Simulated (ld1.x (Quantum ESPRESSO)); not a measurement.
# Chromium: generating and testing a PAW potential, part 2 of 2

Aim: build the potential from the settings below, then test how well it stands in for the atom: other configurations, scattering, ghost states and the plane-wave cutoff that it needs.

ld1.x (Quantum ESPRESSO) 7.5; PBEsol, scalar-relativistic. Earlier steps stand in the parts before.

### 3 Transferability test

Cr.test.in reads:

```
 &input
   title='Cr', zed=24., rel=1, dft='PBESOL', iswitch=2,
   config='[Ar] 3d4 4s2 4p0'
 /
 &test
   file_pseudo='Cr.UPF', nconf=8,
   configts(1)='3p6 3d4 4s2 4p0',
   configts(2)='3p6 3d5 4s1 4p0',
   configts(3)='3p6 3d5 4s0 4p0',
   configts(4)='3p6 3d4 4s0 4p0',
   configts(5)='3p6 3d5.5 4s0.5 4p0',
   configts(6)='3p6 3d3 4s0 4p0',
   configts(7)='3p5 3d5 4s1 4p0',
   configts(8)='3p6 3d4 4s1 4p0'
 /
```

Started as:

```
$ ld1.x < Cr.test.in > Cr.test.out
```

Cr.test.out, the pseudopotential blocks:

```text
     ---------------------- Testing the pseudopotential ----------------------

     Cr
     scalar relativistic calculation

     atomic number is 24.00   valence charge is 12.00
     dft =SLA  PW   PSX  PSC   lsd =0 sic =0 latt =0  beta=0.20 tr2=1.0E-14
     mesh =1183 r(mesh) =  99.18097 xmin = -7.00 dx = 0.01250

     n l     nl             e AE (Ry)        e PS (Ry)    De AE-PS (Ry)
     2 1     3P   1( 6.00)       -3.61365       -3.61365        0.00000
     3 2     3D   1( 4.00)       -0.44218       -0.44219        0.00000
     1 0     4S   1( 2.00)       -0.36221       -0.36221        0.00000
     3 1     4P   1( 0.00)       -0.10217       -0.10216       -0.00000

     eps = 3.5E-16  iter =  4

     Etot =   -2098.913967 Ry,   -1049.456984 Ha,  -28557.179328 eV
     Etotps =  -195.552570 Ry,     -97.776285 Ha,   -2660.628255 eV

     Ekin =     157.189109 Ry,      78.594554 Ha,    2138.666779 eV
     Encl =    -358.125190 Ry,    -179.062595 Ha,   -4872.541438 eV
     Ehrt =     100.075659 Ry,      50.037829 Ha,    1361.598703 eV
     Ecxc =     -94.692147 Ry,     -47.346074 Ha,   -1288.352299 eV
     (Ecc =     -10.674239 Ry,      -5.337119 Ha,    -145.230419 eV)

     ---------------------- End of pseudopotential test ----------------------

     ---------------------- Testing the pseudopotential ----------------------

     Cr
     scalar relativistic calculation

     atomic number is 24.00   valence charge is 12.00
     dft =SLA  PW   PSX  PSC   lsd =0 sic =0 latt =0  beta=0.20 tr2=1.0E-14
     mesh =1183 r(mesh) =  99.18097 xmin = -7.00 dx = 0.01250

     n l     nl             e AE (Ry)        e PS (Ry)    De AE-PS (Ry)
     2 1     3P   1( 6.00)       -3.33220       -3.33087       -0.00133
     3 2     3D   1( 5.00)       -0.21523       -0.21465       -0.00058
     1 0     4S   1( 1.00)       -0.29513       -0.29574        0.00060
     3 1     4P   1( 0.00)       -0.07013       -0.07033        0.00020

     eps = 3.4E-16  iter = 12

     Etot =   -2098.907094 Ry,   -1049.453547 Ha,  -28557.085811 eV
     Etotps =  -195.544902 Ry,     -97.772451 Ha,   -2660.523923 eV
     dEtot_ae =       0.006873 Ry
     dEtot_ps =       0.007668 Ry,   Delta E=      -0.000795 Ry

     Ekin =     157.264841 Ry,      78.632420 Ha,    2139.697165 eV
     Encl =    -360.759262 Ry,    -180.379631 Ha,   -4908.379810 eV
     Ehrt =     102.977024 Ry,      51.488512 Ha,    1401.073782 eV
     Ecxc =     -95.027504 Ry,     -47.513752 Ha,   -1292.915060 eV
     (Ecc =     -10.674239 Ry,      -5.337119 Ha,    -145.230419 eV)

     ---------------------- End of pseudopotential test ----------------------

     ---------------------- Testing the pseudopotential ----------------------

     Cr
     scalar relativistic calculation

     atomic number is 24.00   valence charge is 12.00
     dft =SLA  PW   PSX  PSC   lsd =0 sic =0 latt =0  beta=0.20 tr2=1.0E-14
     mesh =1183 r(mesh) =  99.18097 xmin = -7.00 dx = 0.01250

     n l     nl             e AE (Ry)        e PS (Ry)    De AE-PS (Ry)
     2 1     3P   1( 6.00)       -3.84592       -3.84334       -0.00259
     3 2     3D   1( 5.00)       -0.72348       -0.72215       -0.00133
     1 0     4S   1( 0.00)       -0.72336       -0.72452        0.00116
     3 1     4P   1( 0.00)       -0.43085       -0.43146        0.00061

     eps = 2.1E-15  iter =  9

     Etot =   -2098.401970 Ry,   -1049.200985 Ha,  -28550.213258 eV
     Etotps =  -195.038855 Ry,     -97.519428 Ha,   -2653.638813 eV
     dEtot_ae =       0.511997 Ry
     dEtot_ps =       0.513715 Ry,   Delta E=      -0.001718 Ry

     Ekin =     156.873675 Ry,      78.436837 Ha,    2134.375081 eV
     Encl =    -354.184568 Ry,    -177.092284 Ha,   -4818.926543 eV
     Ehrt =      97.072397 Ry,      48.536199 Ha,    1320.737246 eV
     Ecxc =     -94.800359 Ry,     -47.400180 Ha,   -1289.824596 eV
     (Ecc =     -10.674239 Ry,      -5.337119 Ha,    -145.230419 eV)

     ---------------------- End of pseudopotential test ----------------------

     ---------------------- Testing the pseudopotential ----------------------

     Cr
     scalar relativistic calculation

     atomic number is 24.00   valence charge is 12.00
     dft =SLA  PW   PSX  PSC   lsd =0 sic =0 latt =0  beta=0.20 tr2=1.0E-14
     mesh =1183 r(mesh) =  99.18097 xmin = -7.00 dx = 0.01250

     n l     nl             e AE (Ry)        e PS (Ry)    De AE-PS (Ry)
     2 1     3P   1( 6.00)       -4.87384       -4.87314       -0.00070
     3 2     3D   1( 4.00)       -1.67673       -1.67623       -0.00050
     1 0     4S   1( 0.00)       -1.35405       -1.35433        0.00028
     3 1     4P   1( 0.00)       -0.97237       -0.97246        0.00009

     eps = 3.0E-15  iter = 10

     Etot =   -2097.224933 Ry,   -1048.612467 Ha,  -28534.198853 eV
     Etotps =  -193.863242 Ry,     -96.931621 Ha,   -2637.643784 eV
     dEtot_ae =       1.689034 Ry
     dEtot_ps =       1.689327 Ry,   Delta E=      -0.000294 Ry

     Ekin =     155.544720 Ry,      77.772360 Ha,    2116.293726 eV
     Encl =    -341.803935 Ry,    -170.901967 Ha,   -4650.479445 eV
     Ehrt =      86.391262 Ry,      43.195631 Ha,    1175.413001 eV
     Ecxc =     -93.995290 Ry,     -46.997645 Ha,   -1278.871066 eV
     (Ecc =     -10.674239 Ry,      -5.337119 Ha,    -145.230419 eV)

     ---------------------- End of pseudopotential test ----------------------

     ---------------------- Testing the pseudopotential ----------------------

     Cr
     scalar relativistic calculation

     atomic number is 24.00   valence charge is 12.00
     dft =SLA  PW   PSX  PSC   lsd =0 sic =0 latt =0  beta=0.20 tr2=1.0E-14
     mesh =1183 r(mesh) =  99.18097 xmin = -7.00 dx = 0.01250

     n l     nl             e AE (Ry)        e PS (Ry)    De AE-PS (Ry)
     2 1     3P   1( 6.00)       -3.23737       -3.23620       -0.00117
     3 2     3D   1( 5.50)       -0.14277       -0.14261       -0.00016
     1 0     4S   1( 0.50)       -0.27253       -0.27369        0.00115
     3 1     4P   1( 0.00)       -0.06094       -0.06142        0.00047

     eps = 7.1E-15  iter = 14

     Etot =   -2098.853951 Ry,   -1049.426976 Ha,  -28556.362771 eV
     Etotps =  -195.491092 Ry,     -97.745546 Ha,   -2659.791807 eV
     dEtot_ae =       0.060016 Ry
     dEtot_ps =       0.061478 Ry,   Delta E=      -0.001462 Ry

     Ekin =     157.228074 Ry,      78.614037 Ha,    2139.196929 eV
     Encl =    -361.549114 Ry,    -180.774557 Ha,   -4919.126292 eV
     Ehrt =     103.969849 Ry,      51.984925 Ha,    1414.581864 eV
     Ecxc =     -95.139902 Ry,     -47.569951 Ha,   -1294.444308 eV
     (Ecc =     -10.674239 Ry,      -5.337119 Ha,    -145.230419 eV)

     ---------------------- End of pseudopotential test ----------------------

     ---------------------- Testing the pseudopotential ----------------------

     Cr
     scalar relativistic calculation

     atomic number is 24.00   valence charge is 12.00
     dft =SLA  PW   PSX  PSC   lsd =0 sic =0 latt =0  beta=0.20 tr2=1.0E-14
     mesh =1183 r(mesh) =  99.18097 xmin = -7.00 dx = 0.01250

     n l     nl             e AE (Ry)        e PS (Ry)    De AE-PS (Ry)
     2 1     3P   1( 6.00)       -6.14441       -6.15482        0.01041  !
     3 2     3D   1( 3.00)       -2.87214       -2.88097        0.00883  !
     1 0     4S   1( 0.00)       -2.10962       -2.11243        0.00281
     3 1     4P   1( 0.00)       -1.64511       -1.64573        0.00062

     eps = 8.2E-17  iter =  9

     Etot =   -2094.968151 Ry,   -1047.484076 Ha,  -28503.493771 eV
     Etotps =  -191.603181 Ry,     -95.801591 Ha,   -2606.894088 eV
     dEtot_ae =       3.945816 Ry
     dEtot_ps =       3.949388 Ry,   Delta E=      -0.003573 Ry

     Ekin =     152.658669 Ry,      76.329335 Ha,    2077.027009 eV
     Encl =    -325.602279 Ry,    -162.801140 Ha,   -4430.044694 eV
     Ehrt =      74.205763 Ry,      37.102881 Ha,    1009.620834 eV
     Ecxc =     -92.865334 Ry,     -46.432667 Ha,   -1263.497237 eV
     (Ecc =     -10.674239 Ry,      -5.337119 Ha,    -145.230419 eV)

     ---------------------- End of pseudopotential test ----------------------

     ---------------------- Testing the pseudopotential ----------------------

     Cr
     scalar relativistic calculation

     atomic number is 24.00   valence charge is 12.00
     dft =SLA  PW   PSX  PSC   lsd =0 sic =0 latt =0  beta=0.20 tr2=1.0E-14
     mesh =1183 r(mesh) =  99.18097 xmin = -7.00 dx = 0.01250

     n l     nl             e AE (Ry)        e PS (Ry)    De AE-PS (Ry)
     2 1     3P   1( 5.00)       -4.28712       -4.28914        0.00202
     3 2     3D   1( 5.00)       -1.08506       -1.08568        0.00062
     1 0     4S   1( 1.00)       -0.84993       -0.84989       -0.00004
     3 1     4P   1( 0.00)       -0.51953       -0.51948       -0.00005

     eps = 1.6E-16  iter = 11

     Etot =   -2095.128062 Ry,   -1047.564031 Ha,  -28505.669459 eV
     Etotps =  -191.764867 Ry,     -95.882433 Ha,   -2609.093927 eV
     dEtot_ae =       3.785906 Ry
     dEtot_ps =       3.787703 Ry,   Delta E=      -0.001798 Ry

     Ekin =     151.805102 Ry,      75.902551 Ha,    2065.413628 eV
     Encl =    -342.162966 Ry,    -171.081483 Ha,   -4655.364308 eV
     Ehrt =      92.582428 Ry,      46.291214 Ha,    1259.648101 eV
     Ecxc =     -93.989431 Ry,     -46.994715 Ha,   -1278.791349 eV
     (Ecc =     -10.674239 Ry,      -5.337119 Ha,    -145.230419 eV)

     ---------------------- End of pseudopotential test ----------------------

     ---------------------- Testing the pseudopotential ----------------------

     Cr
     scalar relativistic calculation

     atomic number is 24.00   valence charge is 12.00
     dft =SLA  PW   PSX  PSC   lsd =0 sic =0 latt =0  beta=0.20 tr2=1.0E-14
     mesh =1183 r(mesh) =  99.18097 xmin = -7.00 dx = 0.01250

     n l     nl             e AE (Ry)        e PS (Ry)    De AE-PS (Ry)
     2 1     3P   1( 6.00)       -4.19672       -4.19631       -0.00041
     3 2     3D   1( 4.00)       -1.01642       -1.01614       -0.00029
     1 0     4S   1( 1.00)       -0.83831       -0.83835        0.00004
     3 1     4P   1( 0.00)       -0.51406       -0.51407        0.00000

     eps = 8.6E-15  iter = 13

     Etot =   -2098.318407 Ry,   -1049.159204 Ha,  -28549.076322 eV
     Etotps =  -194.956939 Ry,     -97.478470 Ha,   -2652.524285 eV
     dEtot_ae =       0.595560 Ry
     dEtot_ps =       0.595631 Ry,   Delta E=      -0.000071 Ry

     Ekin =     156.641534 Ry,      78.320767 Ha,    2131.216644 eV
     Encl =    -350.712507 Ry,    -175.356254 Ha,   -4771.686746 eV
     Ehrt =      93.460209 Ry,      46.730105 Ha,    1271.590928 eV
     Ecxc =     -94.346175 Ry,     -47.173088 Ha,   -1283.645111 eV
     (Ecc =     -10.674239 Ry,      -5.337119 Ha,    -145.230419 eV)

     ---------------------- End of pseudopotential test ----------------------
```

Energies count from the reference configuration 3p6 3d4 4s2 4p0; the error is all-electron less pseudo.

| valence configuration | charge | ΔE all-electron (eV) | error AE − PS (meV) |
| --- | --- | --- | --- |
| 3p6 3d5 4s1 4p0 | 0 | 0.094 | -11 |
| 3p6 3d5 4s0 4p0 | +1 | 6.966 | -23 |
| 3p6 3d4 4s0 4p0 | +2 | 22.980 | -4.0 |
| 3p6 3d5.5 4s0.5 4p0 | 0 | 0.817 | -20 |
| 3p6 3d3 4s0 4p0 | +3 | 53.686 | -49 |
| 3p5 3d5 4s1 4p0 | +1 | 51.510 | -24 |
| 3p6 3d4 4s1 4p0 | +1 | 8.103 | -1.0 |

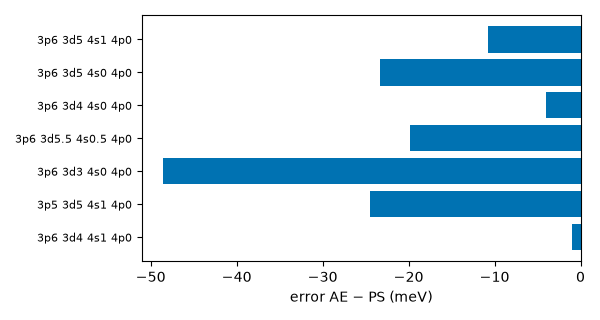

Error of the potential in each test configuration.

### 4 Scattering by logarithmic derivatives

Taken from the files of the generation run. The phase is arctan(r·u′/u) with u = r·R, unwrapped, with energies in Ry. A pole is an energy at which the radial function vanishes at the test radius. The pseudo phase is shifted by a multiple of π to meet the all-electron one at the reference energy. Levels narrower than the energy grid can be missing from the poles. The last column is the largest difference on the grid between −1 and +1 Ry.

| channel | radius (bohr) | reference (Ry) | poles AE | poles PS | window around the reference with phases within 0.05 rad (Ry) | largest difference near zero (rad) |
| --- | --- | --- | --- | --- | --- | --- |
| s | 2.90 | -0.36 | -5.71, 1.11 | 1.11 | above -5.7 | 0.000 |
| p | 2.90 | -0.10 | -3.60, 1.94 | -3.60, 1.95 | below 4.3 | 0.000 |
| d | 2.90 | -0.44 | -0.33, 3.38 | -0.33, 3.41 | the whole range | 0.000 |

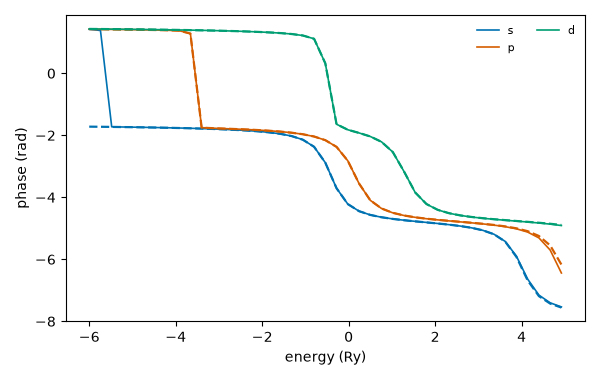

All-electron (solid) and pseudo (dashed) phases against energy.

### 5 Plane-wave convergence, by spherical Bessel functions

A separate test, outside the generator: the pseudo-atom's Hamiltonian at the reference potential is diagonalised in spherical Bessel functions j_l(qr) that vanish at 20 bohr, with q² up to the cutoff.

All-electron valence levels (Ry): 4s -0.3622, 3p -3.6136, 4p -0.1022, 3d -0.4422. The lowest levels of each channel (Ry) by cutoff; the last column sums, over occupied levels, occupation times the distance from the level at 400 Ry. A positive value at high cutoff is not a bound level.

| cutoff (Ry) | s #1 | p #1 | p #2 | d #1 | f #1 | Σ f·Δε (mRy) |
| --- | --- | --- | --- | --- | --- | --- |
| 8 | -0.3622 | -2.3226 | -0.0410 | 0.0512 | 0.1091 | 9720.2 |
| 21 | -0.3622 | -3.4958 | -0.0780 | 0.0437 | 0.1091 | 2650.8 |
| 40 | -0.3622 | -3.6122 | -0.0964 | -0.1540 | 0.1091 | 1161.7 |
| 70 | -0.3622 | -3.6135 | -0.1021 | -0.4270 | 0.1091 | 61.8 |
| 90 | -0.3622 | -3.6136 | -0.1021 | -0.4411 | 0.1091 | 5.2 |
| 110 | -0.3622 | -3.6136 | -0.1022 | -0.4415 | 0.1091 | 3.3 |
| 160 | -0.3622 | -3.6137 | -0.1022 | -0.4421 | 0.1091 | 0.4 |
| 200 | -0.3622 | -3.6137 | -0.1022 | -0.4422 | 0.1091 | 0.3 |
| 400 | -0.3622 | -3.6137 | -0.1022 | -0.4422 | 0.1091 | 0.0 |

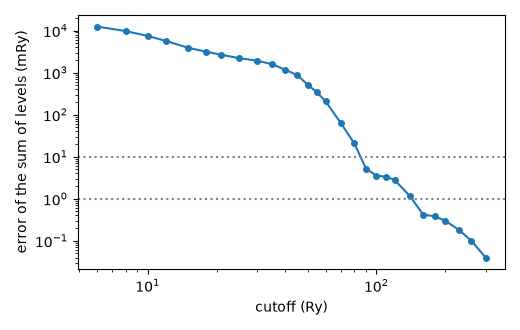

Occupation-weighted error of the valence levels against the cutoff; the dotted lines mark 10 and 1 mRy.

The sum stays within 10 mRy from 90 Ry and within 1 mRy from 160 Ry. The sum leaves out empty levels, which can need more. Ghost test: no level below the all-electron spectrum of its channel (s, p, d, f tested).

### 6 Results

The summary covers parts 1 to 2.

```
                                                quantity                         value
               cutoffs for 10 and 1 mRy, occupied levels              90 Ry and 160 Ry
                                            bound ghosts                    none found
                            largest test error (AE − PS)  -49 meV, for 3p6 3d3 4s0 4p0
largest phase difference near zero energy, channels read                     0.000 rad
         lowest eigenvalue of the overlap (Bessel basis)                     0.309 (p)
               density cutoff estimated by the generator                        417 Ry
```

What this shows: The worst unpolarised test, 3p6 3d3 4s0 4p0, is off by 49 meV on 53.7 eV; by total energies transferability rates as fair. That test lies far up in energy; among those under 40 eV, nearer to bonding, the largest error is 23 meV. The potential is hard: the looser tolerance needs 90 Ry. The slowest occupied level is 3d: taken alone it needs 100 Ry to come within 1 mRy, against 45 Ry for 3p. It is free of bound ghosts as far as tested. Near zero energy the phases of the channels with partial waves agree within 0.001 rad.

Timing: the run behind this took 2 s (wall time) on one thread of Arm Neoverse V1. The machine was shared with other jobs.
